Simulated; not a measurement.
# Nudged elastic band, with input and output: C$_{2}$H$_{8}$GaN (part 2 of 2)

C$_{2}$H$_{8}$GaN; RKS PBE-D4/def2-SVP. It belongs to a series of runs on one base structure; here: band between the two ends.

Geometry of the input (Å):
```
Ga -0.0384  -0.1221  0.0345
C  0.7229  1.0239  1.4574
N  -0.5565  -1.8100  0.5293
H  -0.4840  -2.1803  1.4786
C  -0.2954  0.3694  -1.8654
H  1.7929  1.2331  1.2508
H  0.2005  2.0015  1.4973
H  0.6500  0.5465  2.4545
H  -0.9542  -2.5031  -0.1071
H  -1.0311  1.1955  -1.9521
H  -0.6613  -0.4849  -2.4685
H  0.6548  0.7305  -2.3093
```

### Output, continued
```
NEB iter  42: max|band force component| = 5.603e-2 eV/Å  barrier→ = 2.8538 eV  barrier← = 0.9221 eV  CI = image 4  Δτ_max = 0.0027 Å  (151 SCF iters)
the calculation of the forces begins
reference -56048.90778908 eV, -2059.7593699344 hartree; 29, 29 occupied and 85, 85 virtual orbitals, 1307 factors
1307 factors; their error is unknown
mean field evaluation 2208: about -56047.9920 eV, gradient 2.0e-1 eV
mean field -56047.99210112 eV, -2059.7257190226 hartree, gradient 1.8e-5 eV, S^2 0.000000; 1 other end points of the search recorded, 0 dependent functions left out
the calculation of the forces begins
reference -56047.99214042 eV, -2059.7257204669 hartree; 29, 29 occupied and 85, 85 virtual orbitals, 1307 factors
NEB iter  43: max|band force component| = 4.644e-2 eV/Å  barrier→ = 2.8536 eV  barrier← = 0.9219 eV  CI = image 4  Δτ_max = 0.0000 Å  (364 SCF iters)
```

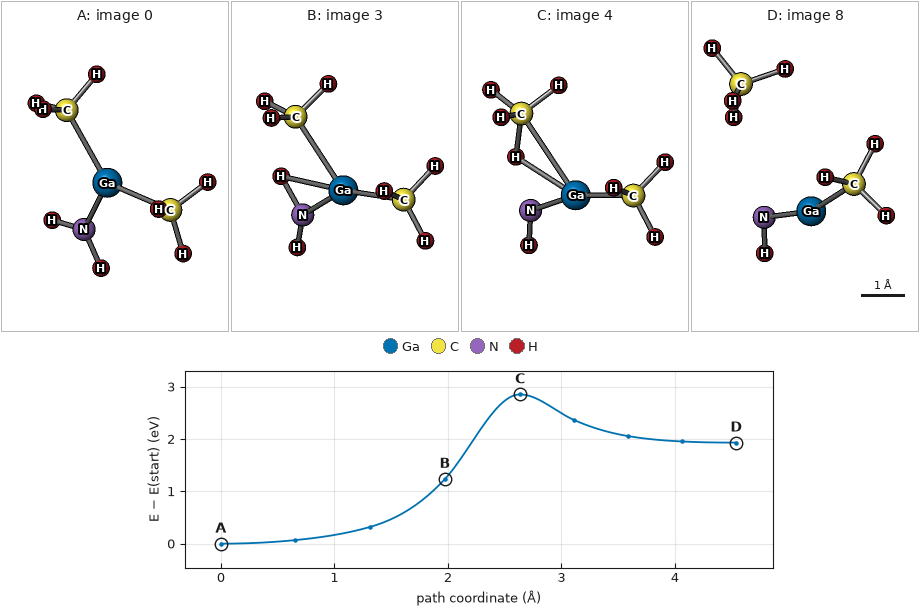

*Images of the last band (counted from 0; ball-and-stick, seen at a tilt) above the energy along the path; the line is a cubic interpolation that uses the forces.*

The highest image is number 4, 2.854 eV above the start and 0.922 eV above the end (the climbing image); the end lies 1.932 eV above the start. The path is 4.54 Å long. The band converged in 43 iterations.

```
Total energy: -56048.20275451 eV, -2059.7334603920 hartree
Atom 0 at    -0.299676    -0.568623    -0.398679 Å, force     0.000911    -0.003003     0.005877 eV/Å
Atom 1 at     0.551324     0.533015     1.462615 Å, force     0.004936     0.007350    -0.010310 eV/Å
Atom 2 at    -0.491930    -1.850070     0.813068 Å, force    -0.003805    -0.007345    -0.001584 eV/Å
Atom 3 at     0.061877    -0.729282     1.457960 Å, force     0.017030     0.015983    -0.008037 eV/Å
Atom 4 at    -0.276906     0.543211    -2.021824 Å, force     0.005802     0.003593     0.017122 eV/Å
Atom 5 at     1.595291     0.699172     1.126131 Å, force    -0.003956     0.013788    -0.013905 eV/Å
Atom 6 at    -0.048297     1.450226     1.276166 Å, force    -0.011996    -0.012407    -0.015582 eV/Å
Atom 7 at     0.598058     0.453398     2.572439 Å, force    -0.004134    -0.005080    -0.016975 eV/Å
Atom 8 at    -0.868564    -2.803741     0.716890 Å, force    -0.016923    -0.001195    -0.015261 eV/Å
Atom 9 at    -0.973508     1.396426    -1.905140 Å, force     0.002770     0.001774     0.015061 eV/Å
Atom 10 at    -0.590946    -0.058200    -2.897782 Å, force     0.002552    -0.013460     0.030622 eV/Å
Atom 11 at     0.743278     0.934470    -2.201841 Å, force     0.006814     0.000002     0.012972 eV/Å
Dipole moment:    -0.002281     0.262138    -0.385723 e Å
this run last wrote the band of iteration 43 to [file]
```

### The last band as extended XYZ (Å, eV, eV/Å)
```
12
Properties=species:S:1:pos:R:3:forces:R:3 image=0 energy=-56051.05634
Ga   -0.0384   -0.1221    0.0345    0.0020   0.0019   0.0006
C     0.7229    1.0239    1.4574   -0.0016   0.0004   0.0000
N    -0.5565   -1.8100    0.5293   -0.0003   0.0003  -0.0009
H    -0.4840   -2.1803    1.4786   -0.0003  -0.0009   0.0003
C    -0.2954    0.3694   -1.8654    0.0000   0.0000  -0.0002
H     1.7929    1.2331    1.2508   -0.0009   0.0006  -0.0020
H     0.2005    2.0015    1.4973   -0.0008  -0.0009   0.0008
H     0.6500    0.5465    2.4545    0.0014   0.0002  -0.0001
H    -0.9542   -2.5031   -0.1071   -0.0004   0.0002  -0.0011
H    -1.0311    1.1955   -1.9521    0.0007   0.0004   0.0009
H    -0.6613   -0.4849   -2.4685   -0.0004  -0.0005   0.0014
H     0.6548    0.7305   -2.3093    0.0006  -0.0017   0.0004
12
Properties=species:S:1:pos:R:3:forces:R:3 image=1 energy=-56050.98751
Ga   -0.0814   -0.1703   -0.0700    0.0149   0.0190   0.0348
C     0.6711    0.9208    1.3995    0.0209   0.0557   0.0015
N    -0.5284   -1.8074    0.6209   -0.0068  -0.0010  -0.0063
H    -0.3514   -1.9206    1.6216   -0.0455  -0.1282   0.0045
C    -0.2914    0.4387   -1.9419   -0.0042  -0.0264   0.0210
H     1.7534    1.0970    1.2342    0.0223   0.0570   0.0117
H     0.1738    1.9083    1.4666    0.0272   0.0586   0.0182
H     0.5527    0.4024    2.3729    0.0056   0.0247  -0.0181
H    -0.9293   -2.6550    0.2194   -0.0123   0.0371  -0.1190
H    -1.0102    1.2846   -1.9677   -0.0054  -0.0271   0.0106
H    -0.6392   -0.3351   -2.6527   -0.0087  -0.0426   0.0352
H     0.6802    0.8365   -2.3027   -0.0081  -0.0268   0.0060
12
Properties=species:S:1:pos:R:3:forces:R:3 image=2 energy=-56050.73491
Ga   -0.1348   -0.2521   -0.1713    0.0639   0.1060   0.1158
C     0.6135    0.7993    1.3407    0.0521   0.1816  -0.0505
N    -0.5064   -1.8121    0.7017   -0.0181  -0.0043  -0.0379
H    -0.2266   -1.6201    1.6662   -0.1276  -0.4447   0.1544
C    -0.2868    0.4945   -1.9980   -0.0042  -0.0422   0.0406
H     1.6994    0.9501    1.1817    0.0657   0.1808   0.0204
H     0.1197    1.7869    1.3921    0.1045   0.2134   0.0567
H     0.4909    0.3114    2.3327   -0.0536  -0.0406  -0.1586
H    -0.8780   -2.7521    0.5783   -0.0422   0.0082  -0.2067
H    -0.9865    1.3559   -1.9486   -0.0050  -0.0382  -0.0013
H    -0.6128   -0.1744   -2.8166   -0.0157  -0.0899   0.0798
H     0.7084    0.9129   -2.2589   -0.0199  -0.0300  -0.0129
12
Properties=species:S:1:pos:R:3:forces:R:3 image=3 energy=-56049.81818
Ga   -0.2042   -0.3811   -0.2838    0.3795   0.7349   0.4523
C     0.5630    0.6430    1.3524    0.0497   0.4458  -0.4475
N    -0.4886   -1.8113    0.7714    0.0123   0.1438  -0.1583
H    -0.1009   -1.2161    1.5470   -0.6270  -1.9043   0.3450
C    -0.2813    0.5297   -2.0263   -0.0178  -0.0649  -0.0071
H     1.6344    0.7983    1.1280    0.1488   0.4182  -0.0132
H     0.0153    1.5974    1.3042    0.2332   0.5745   0.0860
H     0.5318    0.3509    2.4372   -0.2547  -0.3885  -0.5470
H    -0.8381   -2.7705    0.7968    0.1213   0.1477   0.3284
H    -0.9699    1.3931   -1.9146    0.0119  -0.0265  -0.0238
H    -0.5958   -0.0701   -2.8993   -0.0224  -0.0751   0.0179
H     0.7342    0.9367   -2.2130   -0.0348  -0.0056  -0.0327
12
Properties=species:S:1:pos:R:3:forces:R:3 image=4 energy=-56048.20271
Ga   -0.2997   -0.5686   -0.3987    0.0009  -0.0030   0.0059
C     0.5513    0.5330    1.4626    0.0049   0.0073  -0.0103
N    -0.4919   -1.8501    0.8131   -0.0038  -0.0073  -0.0016
H     0.0619   -0.7293    1.4580    0.0170   0.0160  -0.0080
C    -0.2769    0.5432   -2.0218    0.0058   0.0036   0.0171
H     1.5953    0.6992    1.1261   -0.0040   0.0138  -0.0139
H    -0.0483    1.4502    1.2762   -0.0120  -0.0124  -0.0156
H     0.5981    0.4534    2.5724   -0.0041  -0.0051  -0.0170
H    -0.8686   -2.8037    0.7169   -0.0169  -0.0012  -0.0153
H    -0.9735    1.3964   -1.9051    0.0028   0.0018   0.0151
H    -0.5909   -0.0582   -2.8978    0.0026  -0.0135   0.0306
H     0.7433    0.9345   -2.2018    0.0068   0.0000   0.0130
12
Properties=species:S:1:pos:R:3:forces:R:3 image=5 energy=-56048.68750
Ga   -0.3973   -0.7474   -0.5245   -0.2137  -0.4035  -0.2560
C     0.5875    0.5574    1.5841    0.0840   0.0875   0.2391
N    -0.5419   -1.9351    0.7462   -0.1057  -0.1946  -0.1241
H     0.1519   -0.4880    1.4694    0.2223   0.5522   0.0164
C    -0.2759    0.5418   -2.0064   -0.0010  -0.0324   0.0549
H     1.5973    0.6689    1.1458    0.0042  -0.0177   0.0142
H    -0.0638    1.4024    1.2826   -0.0466  -0.0905  -0.0258
H     0.6713    0.5740    2.6844    0.1619   0.3063   0.2174
H    -0.9259   -2.8725    0.5712   -0.1288  -0.1534  -0.3101
H    -0.9692    1.3956   -1.8749    0.0022  -0.0338   0.0771
H    -0.5844   -0.0222   -2.9111    0.0109   0.0283   0.0073
H     0.7507    0.9251   -2.1668    0.0104  -0.0485   0.0895
12
Properties=species:S:1:pos:R:3:forces:R:3 image=6 energy=-56048.99811
Ga   -0.4897   -0.9104   -0.6777   -0.0787  -0.1334  -0.1148
C     0.6233    0.6203    1.6724    0.0403   0.0671   0.0741
N    -0.6043   -2.0293    0.6341   -0.0524  -0.0820  -0.0826
H     0.1924   -0.3973    1.5552    0.0491   0.0893   0.0599
C    -0.2804    0.5152   -2.0007   -0.0136  -0.0374   0.0043
H     1.5942    0.6964    1.1467    0.0184   0.0420   0.0223
H    -0.0721    1.4022    1.3092    0.0099   0.0151   0.0114
H     0.7815    0.7577    2.7569    0.0765   0.1594   0.0661
H    -0.9860   -2.9674    0.4426   -0.0537  -0.0761  -0.1224
H    -0.9441    1.3753   -1.7857   -0.0009  -0.0379   0.0562
H    -0.5813    0.0703   -2.9702    0.0061   0.0462  -0.0454
H     0.7665    0.8669   -2.0829   -0.0010  -0.0523   0.0711
12
Properties=species:S:1:pos:R:3:forces:R:3 image=7 energy=-56049.10286
Ga   -0.5571   -1.0388   -0.7861   -0.0228  -0.0328  -0.0351
C     0.6424    0.6900    1.6929    0.0115   0.0208   0.0169
N    -0.6777   -2.1510    0.5216   -0.0162  -0.0258  -0.0311
H     0.2327   -0.3394    1.6502    0.0147   0.0189   0.0308
C    -0.2693    0.4905   -1.9626   -0.0056  -0.0121  -0.0025
H     1.5675    0.7580    1.0886    0.0067   0.0160   0.0071
H    -0.1031    1.4189    1.3194    0.0052   0.0100   0.0064
H     0.8807    0.9304    2.7456    0.0205   0.0461   0.0116
H    -1.0573   -3.0901    0.3270   -0.0150  -0.0271  -0.0271
H    -0.8875    1.3502   -1.6389   -0.0016  -0.0153   0.0176
H    -0.5696    0.1970   -2.9874    0.0048   0.0224  -0.0180
H     0.7982    0.7844   -1.9703   -0.0020  -0.0213   0.0234
12
Properties=species:S:1:pos:R:3:forces:R:3 image=8 energy=-56049.12459
Ga   -0.6170   -1.1445   -0.8781    0.0011   0.0028  -0.0003
C     0.6680    0.7714    1.7082   -0.0043  -0.0033  -0.0082
N    -0.7644   -2.2890    0.3930   -0.0081  -0.0251  -0.0038
H     0.2877   -0.2686    1.7446    0.0014   0.0013   0.0022
C    -0.2570    0.4664   -1.9139   -0.0029   0.0023  -0.0094
H     1.5522    0.8277    1.0444   -0.0028   0.0022   0.0019
H    -0.1217    1.4509    1.3334    0.0046   0.0000   0.0022
H     0.9614    1.0904    2.7258    0.0009  -0.0002   0.0020
H    -1.1413   -3.2267    0.1847    0.0074   0.0199   0.0070
H    -0.8396    1.3130   -1.5021    0.0013   0.0007   0.0010
H    -0.5514    0.3027   -2.9686    0.0017  -0.0007   0.0029
H     0.8231    0.7061   -1.8712   -0.0003   0.0002   0.0025
```

### Results in brief

| quantity | value |
| --- | --- |
| outcome | converged |
| highest image above the start | 2.854 eV |
| highest image above the end | 0.922 eV |
| wall time | 4.9 min (CPU time 9.5 min) |
| peak memory | 0.17 GiB |

### Notes

Whether the highest image is a saddle point, and of what order, was not checked.

Hardware: 2 threads of Intel Xeon 6975P-C (Granite Rapids). The host was shared, and the program was a development build.
